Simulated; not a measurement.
# Neighbours in SnO, shell by shell

SnO, cubic, space group Pm3̄m (No. 221); a = 3.081 Å. The picture shows the structure after relaxing cell and atoms with PBEsol.

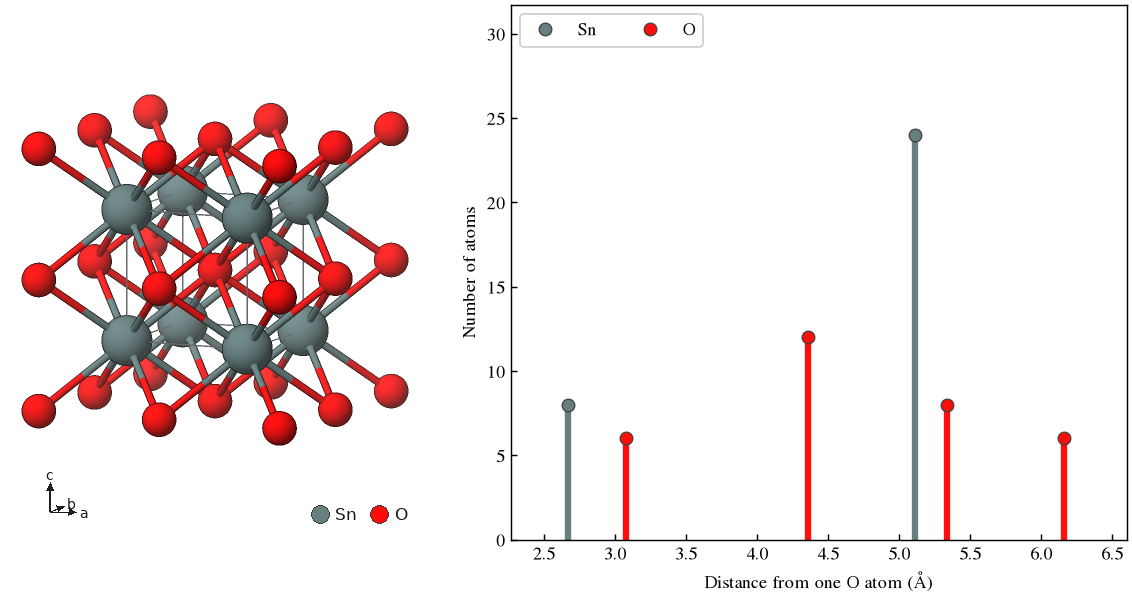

Counting outward from one O, the atoms come in shells: 8 Sn at 2.67 Å, 6 O at 3.08 Å, 12 O at 4.36 Å and 24 Sn at 5.11 Å. A pair distribution function has its peaks at these distances, each broadened by the atoms' motion. The nearest other O atoms lie 3.08 Å away, 1.15 times as far as the first shell.

```
distance (Å)  element  atoms
       2.668       Sn      8
       3.081        O      6
       4.357        O     12
       5.109       Sn     24
       5.336        O      8
       6.162        O      6
```

This arrangement was built for the calculation; it isn't taken from a measured crystal.

Run time: 1.4 s on 4 threads of Arm Neoverse V2, shared host (cell relaxation, PBEsol, SnO, 2 atoms, k-mesh 12×12×12, cutoff 420 eV).
